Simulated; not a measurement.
**Screened interactions in NiO2 (1T sheet)**

Wanted: the parameters of a Hubbard-Kanamori model for NiO2 (1T sheet).

Calculated with an electronic-structure code; non-magnetic PBEsol, then constrained RPA, plane waves, PAW.

## Step 1: The structure

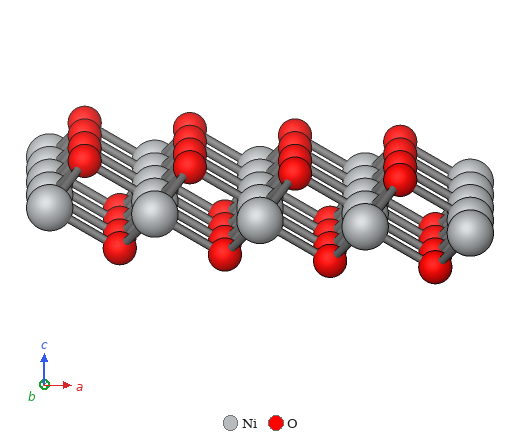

The cell as given, nearly edge on (nickel light grey, oxygen red). 4×4×1 cells are drawn. Some periodic images of atoms are drawn too.

The cell holds 3 atoms: 1 Ni and 2 O. Cell: a = 2.784 Å, b = 2.784 Å, c = 28.628 Å, α = 90.0°, β = 90.0°, γ = 120.0°. Vacuum lies along c.

The structure was relaxed with PBEsol. The structure was generated from a model, not taken from a measurement. The runs that relaxed it are not among those shown. The program's search for lower electronic states was switched off, so nothing shows that the state found is the lowest. The default PAW set here is soft_2. Its files were made with PBE. The Coulomb interaction is cut off across the vacuum.

## Step 2: PBEsol bands and orbital weights

This step: DFT, PBEsol, plane waves, PAW.

Contents of input.yaml:

```yaml
crystal:
  lattice:
    - [0.0, 1.96825784, 1.96825784]
    - [1.96825784, -1.96825784, 0.0]
    - [16.52840041, 16.52840041, -16.52840041]
  atoms:
    - { symbol: Ni, position: [0.0, 0.0, 0.3216081425] }
    - { symbol: O, position: [0.3333333333, 0.6666666667, 0.3542057626] }
    - { symbol: O, position: [0.6666666667, 0.3333333333, 0.2890105224] }
  periodic: [true, true, false]
kpoints:
  mp_grid: { grid: [12, 12, 1] }
  band_path:
    path:
      - [0.0, 0.0, 0.0]
      - [0.5, 0.0, 0.0]
      - [0.33333333, 0.33333333, 0.0]
      - [0.0, 0.0, 0.0]
    npoints: 10
hamiltonian:
  xc: pbesol
scf:
  occupations: { method: gaussian, width: 0.08 }
  n_extra_bands: 19
  max_iter: 150
  lower_state_search: "off"
output:
  eigenvalues: true
  forces: true
  stress: true
  fatbands: true
  write_density: true
  write_potential: true
  elf: true
  volumetric_format: npy
```

Started as:

```
$ dft run input.yaml --threads 4 --pin off --max-ram 14745MiB --backend cpu --events-out ev --progress --plain --runs-dir out
```

Numbers of over 12 decimals in the logs are rounded to 6 here.

The log of the run:

```text
scf.n_extra_bands = 19 over 15 filled bands (N_el = 30.0): the run solves 34 bands
Engine: dft, aarch64-unknown-linux-gnu
Pseudopotentials: kind: paw
Pseudopotential: Ni, paw, valence charge 18, recommended cutoff 420 eV (normal), Ni.paw
Pseudopotential: O, paw, valence charge 6, recommended cutoff 420 eV (normal), O.paw
Functional definition: PBEsol
  exchange = pbesol_x
  correlation = pbesol_c
Crystal: 3 atoms, lattice volume = 192.095 Å³
Basis set: ecut = 420 eV, 3803 PW (Γ), exchange–correlation on 40×40×384 points (8 copies of the dense FFT grid, shifted against one another)
Bands: 34, of which v1, the nominal top of the filled ones, is band 15 counted from 1 (14 counted from 0)
Symmetry: 12 space group operations
Space group: P-3m1 (ITA 164), of the structure as read, at distance tolerance 5.8e-5 Å
k-points: 19 of 144
Non-local potential: Ni, projectors of the file, l = 0: 3, l = 1: 2, l = 2: 3, l = 3: 1
Non-local potential: O, projectors of the file, l = 0: 2, l = 1: 2, l = 2: 1
PAW form: soft (Blöchl's): semilocal exchange-correlation on the pseudo side does not see the compensation charge
PAW frozen core: Ni, regenerated for the run's functional, and the local potential with it (the file was generated under x = pbe(κ = 0.804, μ = 0.219515), c = pbe(β = 0.066725))
PAW frozen core: O, regenerated for the run's functional, and the local potential with it (the file was generated under x = pbe(κ = 0.804, μ = 0.219515), c = pbe(β = 0.066725))
PAW one-centre angular grid: Ni, 590 points (default); XC on 64 Gauss nodes
PAW one-centre angular grid: O, 110 points (default); XC on 64 Gauss nodes
Initial density: superposition of atomic densities (neutral atoms: chi_scale 0, normalization atom), corrected by the library's trained network
Initial wavefunctions: pseudopotential atomic-orbital guess
Functional: x = pbesol(κ = 0.804, μ = 0.123457), c = pbesol(β = 0.046)
SCF iter   1: F=—  HF=-6923.850869 eV  |F-HF|=—  |Δ(HF+E_count)|=         —  Δρ=6.31e-3  dr2=3.88e-2  ethr=1.77e-3  ⟨swp⟩=9.7  Hψ=4275  notcnv=0  defer=172
preconditioner: auto → Resta (q_TF=auto, 2.002 Å⁻¹)  ε∞=1.4  [insulator: Δε(μ)=1.348 eV  Ē_g=18.802 eV  σ=0.080 eV  W_gap=1.00  n_scr=18 (ndim 8)  ℏωp=12.6 eV  f_vac=0.834  D(μ)=0.00/eV (n_scr^D=0)  ε∞_Penn≈1.4  vacuum switching on, ρ_ref=2.6e-2 e/Å³]
SCF iter   2: F=—  HF=-6923.836570 eV  |F-HF|=—  |Δ(HF+E_count)|=   1.43e-2  Δρ=1.24e-3  dr2=7.13e-4  ethr=1.29e-4  ⟨swp⟩=3.4  Hψ=1337  notcnv=0  defer=220
SCF iter   3: F=—  HF=-6923.836868 eV  |F-HF|=—  |Δ(HF+E_count)|=   2.97e-4  Δρ=9.57e-4  dr2=1.30e-3  ethr=2.38e-6  ⟨swp⟩=3.3  Hψ=855  notcnv=0  defer=220
SCF iter   4: F=—  HF=-6923.837097 eV  |F-HF|=—  |Δ(HF+E_count)|=   2.30e-4  Δρ=1.58e-3  dr2=3.23e-3  ethr=2.38e-6  ⟨swp⟩=2.7  Hψ=751  notcnv=0  defer=220  recentre
SCF iter   5: F=—  HF=-6923.836826 eV  |F-HF|=—  |Δ(HF+E_count)|=   2.71e-4  Δρ=1.11e-4  dr2=6.18e-6  ethr=2.38e-6  ⟨swp⟩=3.4  Hψ=850  notcnv=0  defer=220
SCF iter   6: F=—  HF=-6923.836907 eV  |F-HF|=—  |Δ(HF+E_count)|=   8.03e-5  Δρ=2.81e-5  dr2=4.81e-7  ethr=2.06e-8  ⟨swp⟩=3.4  Hψ=1095  notcnv=0  defer=247
SCF iter   7: F=-6923.836907 eV  HF=-6923.836907 eV  |F-HF|=1.62e-8  |Δ(HF+E_count)|=   6.74e-8  Δρ=1.22e-5  dr2=9.24e-8  ethr=3.33e-10  ⟨swp⟩=32.9  Hψ=8806  notcnv=0
SCF 1 converged in 7 iterations: F = -6923.836907 eV  dr2 = 9.24e-8
  greatest PAW one-centre occupation: 1.000 electrons in one spin orbital (limit 2), on the Ni atom at site 0 (counted from 0), in its partial waves of l = 0
NSCF: frozen V_eff on 31 k-points
WARN: The output density's exchange-correlation potential varies sharply where the density is thin. Do not read a vacuum level from v_tot or v_xc, or from such a field of the output density. On a cell that repeats whose density bears no net charge and no dipole along the vacuum's axis use v_es (v_loc + v_h of the components); under efield.dipole_correction with no amplitude use v_es + v_field, which holds any externa [...]
SCF converged after 7 iterations
Free energy (F): -6923.836907 eV
Harris-Foulkes:  -6923.836907 eV  (|F-HF|=1.62e-8)
Internal energy: -6923.836907 eV  (E = F + TS)
E sigma→0 (E₀):  -6923.836907 eV
Fermi energy:    -7.403446 eV
--- Per-component energies (eV) ---
  E_band       = -960.307711
  E_kinetic    = 623.844034
  E_local      = -81329.380937  (includes V_loc(G=0)·N_el)
  E_nonlocal   = 723.360203
  E_hartree    = 39944.816592
  E_xc         = -228.970070
  E_vxc        = -294.657968  (∫ρ·V_xc dr)
  E_paw        = -1887.554967  (= ΣΔE_a)
  E_vpaw       = -573.093289  (= ΣTr[D̂ρ^β])
  E_aug_tail   = 0.004810  (compensation charges beyond the density's cutoff)
  E_ewald      = 35229.775564
  E_core_change = 0.267865  (= ΣΔE_core)
  E_smearing   = -0.000000  (= −TS)
  E_closure    = -0.000000  (closes the sum)
  Σ components = -6923.836907   (vs F -6923.836907, Δ=0.00e0)
--- Forces (eV/Å), atoms counted from 1 ---
  atom   1  Ni     0.00000000     0.00000000     0.00000000
  atom   2  O      0.00106452     0.00106452    -0.00106452
  atom   3  O     -0.00106452    -0.00106452     0.00106452
  max |Σ_I F_I| component: 1.30e-18 eV/Å
--- 2D stress c σ (N/m, compression-positive) ---
       -0.004319       0.002159      -0.002159
        0.002159      -0.004319      -0.002159
       -0.002159      -0.002159      -0.004319
  P = ½ c Tr σ = -0.0065 N/m
--- Band table (eV; the first three rows and the last of 19) ---
  k-point 0: bands = [... 11 lower, -9.3869, -9.0480, -9.0480, -8.1276, -5.5974, -5.5974, -0.6926 (-0.6928°), -0.2660 (-0.2712°), ... 15 higher]
  k-point 1: bands = [... 11 lower, -9.2461, -9.1435, -8.8957, -8.0667, -5.8397, -5.6543, -0.4652 (-0.4655°), -0.0941 (-0.0991°), ... 15 higher]
  k-point 2: bands = [... 11 lower, -9.3401, -8.8420, -8.7124, -8.0750, -6.3896, -5.7715, 0.1529 (0.1522°), 0.4130 (0.4091°), ... 15 higher]
  k-point 18: bands = [... 11 lower, -10.8425, -9.7466, -8.6818, -8.6818, -6.3889, -6.3889, 6.5073, 6.6248, ... 15 higher]
  ° read free of the cell's end (the report's vacuum.weakly_bound_levels)
  °? not known for the slab's own: over its row's bound_up_to_ev there, or no deeper under its free states than its continued_xc_part_ev in size
```

Run time: 4.2 s. Hardware: 4 threads of Arm Neoverse V2, shared host; peak memory 0.53 GiB; 16 s of CPU time.

The column dr2 measures how far the density is from self-consistency, as an energy; F and HF (Harris–Foulkes) agree once it is small.

This step gave:

```
filled bands         : 15
gap                  : 1.297 eV
valence top at       : k = (0.067, 0.067, 0.000)
conduction bottom at : k = (0.000, 0.250, 0.000)
least direct gap     : 1.530 eV
```

The gap is indirect, with the least direct gap 0.23 eV higher.

Electronic bands along the path, in eV, zero at the Fermi level:

```csv
point,band 12,band 13,band 14,band 15,band 16,band 17,band 18
Γ,-1.98,-1.64,-1.64,-0.72,1.81,1.81,6.71
M,-2.41,-2.27,-2.19,-1.56,1.14,1.69,11.68
K,-3.44,-2.34,-1.28,-1.28,1.01,1.01,13.91
Γ,-1.98,-1.64,-1.64,-0.72,1.81,1.81,6.71
```

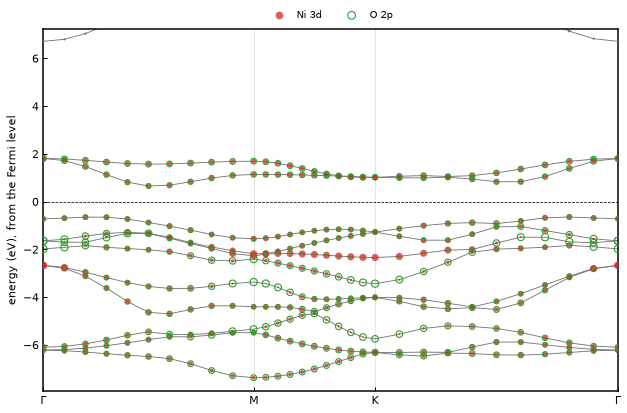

Electronic bands along the path; dots are coloured as in the legend, and their area grows with the weight.

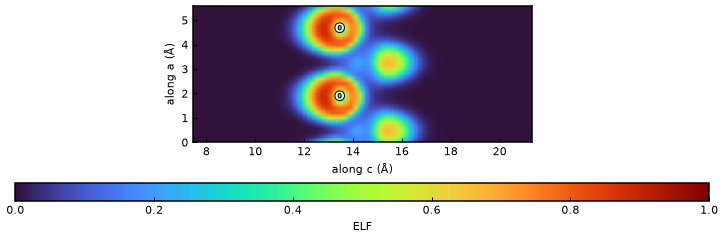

ELF in the ca plane at fractional y = 0.333, with atoms of O within 0.2 Å of it. It is the smooth field of the valence electrons, not physical close to the nuclei. The far vacuum is left out of the map.

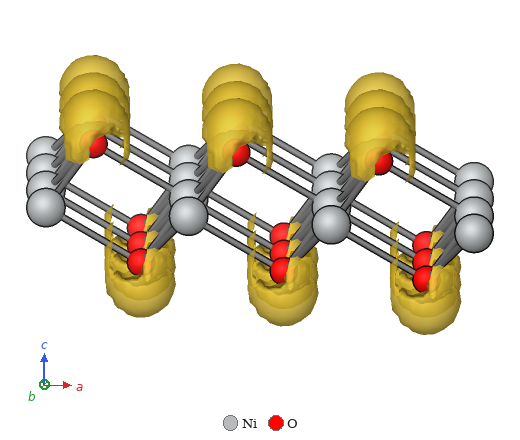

Surface of ELF = 0.81. 3×3×1 cells are drawn.

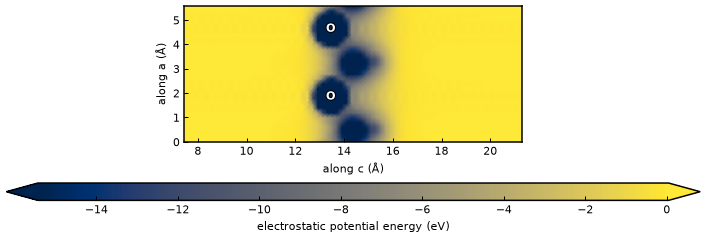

Electrostatic potential energy in the ca plane at fractional y = 0.333, with atoms of O within 0.2 Å of it. With pseudopotentials it is smooth inside the atoms' cores, unlike the true potential. The far vacuum is left out of the map.

## Step 3: Constrained RPA: Ni eg, bands c1 to c2, 6×6×1 mesh, medium accuracy

Constrained RPA screens the interaction with every transition except those inside the target bands, which a later many-body model would treat itself.

This step: constrained RPA on PBEsol, plane waves, PAW.

input.yaml, the sections that differ from step 2:

```yaml
kpoints:
  mp_grid: { grid: [12, 12, 1] }
output:
  crpa:
    kmesh: [6, 6, 1]
    target_bands: [c1, c2]
    projections: [{ species: Ni, l: d, shell: 3, orbitals: [dz2, dx2-y2] }]
  local_orbitals:
    kmesh: [12, 12, 1]
    orbitals: [{ species: Ni, l: d, shell: 3, orbitals: [dz2, dx2-y2] }]
    window: { bands: [c1, c2] }
    seedname: lo
# crystal, hamiltonian, scf: as in step 2
```

The log of the run:

```text
[...]
Crystal: 3 atoms, lattice volume = 192.095 Å³
Basis set: ecut = 420 eV, 3803 PW (Γ)
Bands: 34, of which v1, the nominal top of the filled ones, is band 15 counted from 1 (14 counted from 0)
Symmetry: 12 space group operations
[...]
k-points: 19 of 144
[...]
SCF iter   1: F=—  HF=-6923.850966 eV  |F-HF|=—  |Δ(HF+E_count)|=         —  Δρ=6.31e-3  dr2=3.88e-2  ethr=1.77e-3  ⟨swp⟩=9.7  Hψ=4275  notcnv=0  defer=172
[...]
SCF iter   8: F=-6923.836979 eV  HF=-6923.836979 eV  |F-HF|=4.18e-9  |Δ(HF+E_count)|=   3.39e-8  Δρ=1.68e-6  dr2=5.45e-9  ethr=3.33e-10  ⟨swp⟩=5.3  Hψ=2124  notcnv=0
SCF 1 converged in 8 iterations: F = -6923.836979 eV  dr2 = 5.45e-9
[...]
NSCF: frozen V_eff on 22 k-points
[...]
cRPA screening: q 1/36
cRPA screening: q 2/36
cRPA screening: q 8/36 (q-point 3)
cRPA screening: q 14/36 (q-point 4)
cRPA screening: q 17/36 (q-point 8)
cRPA screening: q 23/36 (q-point 9)
cRPA screening: q 35/36 (q-point 15)
SCF converged after 8 iterations
Free energy (F): -6923.836979 eV
[...]
Internal energy: -6923.836979 eV  (E = F + TS)
E sigma→0 (E₀):  -6923.836979 eV
Fermi energy:    -7.403371 eV
[...]
--- Band table (eV; the first three rows and the last of 19) ---
  k-point 0: bands = [... 11 lower, -9.3869, -9.0479, -9.0479, -8.1275, -5.5973, -5.5973, -0.6931 (-0.6934°), -0.2767 (-0.2827°), ... 15 higher]
  k-point 1: bands = [... 11 lower, -9.2460, -9.1434, -8.8956, -8.0666, -5.8396, -5.6542, -0.4662 (-0.4666°), -0.1045 (-0.1101°), ... 15 higher]
  k-point 2: bands = [... 11 lower, -9.3400, -8.8420, -8.7123, -8.0749, -6.3895, -5.7714, 0.1508 (0.1501°), 0.4040 (0.3995°), ... 15 higher]
  k-point 18: bands = [... 11 lower, -10.8424, -9.7466, -8.6817, -8.6817, -6.3888, -6.3888, 6.5086, 6.6257, ... 15 higher]
  ° read free of the cell's end (the report's vacuum.weakly_bound_levels)
[...]
--- cRPA (band scheme, projected local orbitals): target bands 16..17 (1-based), 2 Wannier function(s), 6×6×1 mesh, 34 bands' worth read of 39 solved, ecut_chi 136.0 eV, v(q+G=0) probe_charge, pair densities all_electron ---
  bands read: the sum over 34 bands ends inside a degenerate multiplet in 1 slot, whose members it reads at an even weight; the widest, k=0: bands 34 to 35 (counted from 1) at 1/2 each
  χ-basis size per q: N_G = 674..721
  window electrons = 0.0000, filled by tetrahedron_uncorrected; constrained ε̄⁻¹(q = 0, 0) head = 0.565073; min gauge Gram eig = 0.3436
  Kanamori averages over each shell's own Wannier functions (sites counted from 0, functions from 1):
    Site 0, 3D, 2 of 5 d orbitals (Wannier functions 1, 2; wannier90's mr 1, 4):
      screened: U = 2.5437 eV, U' = 1.9079 eV, J = 0.3179 eV
      screened, to within: U = 5.2e-3 eV, U' = 5.2e-3 eV, J = 4.8e-4 eV
      bare: V = 13.3990 eV, V' = 11.9921 eV, J = 0.7035 eV
  Hermiticity witness max|P − P†| over intra, direct and exchange elements: 5.33e-15 eV (screened), 4.02e-17 eV (bare)
  Reality witness max|Im| over intra, direct and exchange elements: 8.39e-17 eV (screened), 7.20e-17 eV (bare)
```

The job ended after 41 s (4 threads; peak memory 1.3 GiB).

Numbers from this step:

```
U                                                 : 2.544 eV
U prime (inter-orbital)                           : 1.908 eV
J                                                 : 0.3179 eV
bare V                                            : 13.40 eV
bare J                                            : 0.7035 eV
stated bound on U                                 : 0.005121 eV
U over bare V                                     : 0.1898
electrons in the window                           : 0
head of the constrained inverse dielectric matrix : 0.5651
least eigenvalue of the projection's overlap      : 0.3436
target functions                                  : 2
bands in the sums                                 : 34
r.m.s. miss of the model bands                    : 3.30e-4 eV
width of the target bands                         : 1.155 eV
weight of the projected orbitals in the window    : 0.4180
```

On the Ni eg shell, screening brings the on-site interaction from 13.4 eV down to U = 2.54 eV.

Kanamori averages over each shell's functions. Crpa shells, by row:

```csv
site,element,shell,orbitals,U (eV),U' (eV),J (eV),bare V (eV),bare V' (eV),bare J (eV),bound on U (eV)
1,Ni,3D,2,2.544,1.908,0.3179,13.4,11.99,0.7035,0.005121
```

Density-density elements U_iijj, eV. U matrix, by row:

```csv
orbital,Ni1 dz2,Ni1 dx2-y2
Ni1 dz2,2.544,1.908
Ni1 dx2-y2,1.908,2.544
```

Exchange elements U_ijji, eV. J matrix, by row:

```csv
orbital,Ni1 dz2,Ni1 dx2-y2
Ni1 dz2,-,0.318
Ni1 dx2-y2,0.318,-
```

Projected local orbitals of the target window. Electronic bands along the path, in eV, zero at the Fermi level; # counts the bands kept:

```csv
point,#1,#2
Γ,1.81,1.81
M,1.14,1.69
K,1.01,1.01
Γ,1.81,1.81
```

The same for Kohn-Sham, solved directly:

```csv
point,#1,#2
Γ,1.81,1.81
M,1.14,1.69
K,1.01,1.01
Γ,1.81,1.81
```

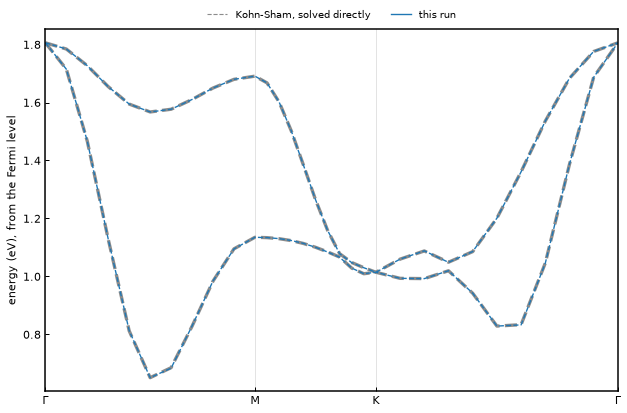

Electronic bands along the path; dashed: Kohn-Sham, solved directly.

Onsite levels, by row:

```csv
orbital,level less Fermi level (eV)
Ni1 dz2,1.191
Ni1 dx2-y2,1.191
```

Largest distinct elements between sites. Hoppings, by row:

```csv
from,to,cell,distance (Å),t (eV)
Ni1 dx2-y2,Ni1 dx2-y2,0 -2 0,5.567,0.1157
Ni1 dx2-y2,Ni1 dx2-y2,0 -1 0,2.784,0.1116
Ni1 dz2,Ni1 dz2,-2 -2 0,5.567,0.0859
Ni1 dz2,Ni1 dz2,-1 -1 0,2.784,0.0715
Ni1 dz2,Ni1 dx2-y2,1 0 0,2.784,0.0696
Ni1 dx2-y2,Ni1 dz2,-2 -2 0,5.567,-0.0516
Ni1 dz2,Ni1 dz2,0 1 0,2.784,-0.049
Ni1 dx2-y2,Ni1 dx2-y2,2 0 0,5.567,0.0263
Ni1 dz2,Ni1 dz2,2 1 0,4.821,0.0255
Ni1 dx2-y2,Ni1 dx2-y2,1 -1 0,4.821,0.019
Ni1 dz2,Ni1 dx2-y2,-1 -2 0,4.821,-0.0113
Ni1 dx2-y2,Ni1 dx2-y2,0 3 0,8.351,0.0092
```

(Part 1 of 2 ends here.)

[Paths, hosts, dates, memory and timing lines, banners, echoed tables and standing remarks are left out of the program output.]

[Logs are printed without paths, hosts, clocks, repeated set-up lines and the standing remarks that a program may print on its own settings, such as how far it seeks lower states.]

[Runs of the session that timed out or met a known fault of the program may be left out.]

[Hosts, paths, dates, database ids (printed as entryN), source tags and the programs' standing remarks are cut or masked in the printed files.]
